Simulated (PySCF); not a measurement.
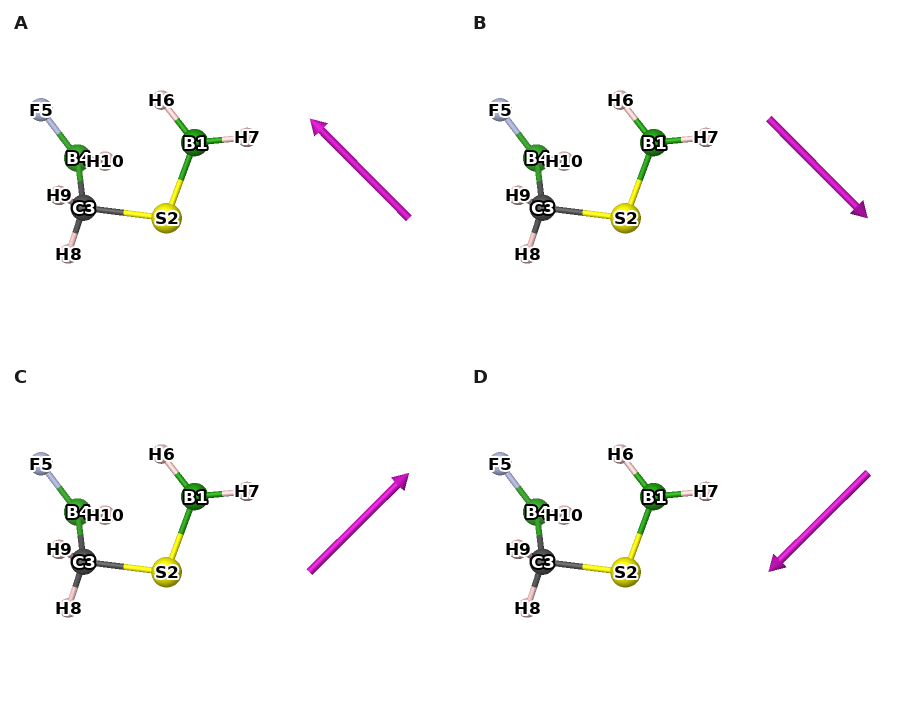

The same molecule four times, each with an arrow. Computed geometry: GFN2-xTB optimisation. No frequency run is at hand to confirm it as a minimum. Method: ωB97X-D/def2-SVPD, gas phase (PySCF 2.14.0).

**Which arrow points along the dipole moment, from the negative to the positive end?**

D. The dipole moment is 1.27 D; it points from the side of H7 to the side of H8 (the outermost atoms at the two ends).

The geometry is semi-empirical. Around B such bond lengths and angles can be off by a tenth of an ångström or more and by several degrees, and values that hang on the shape move with them.

Cost: the TDDFT wB97X-D/def2-SVPD run behind this (10 atoms in its input) needed 35 s of wall time on one thread of Intel Xeon at 2.5 GHz, with a peak memory of 0.62 GiB. The host was shared with other jobs, which can slow a run.
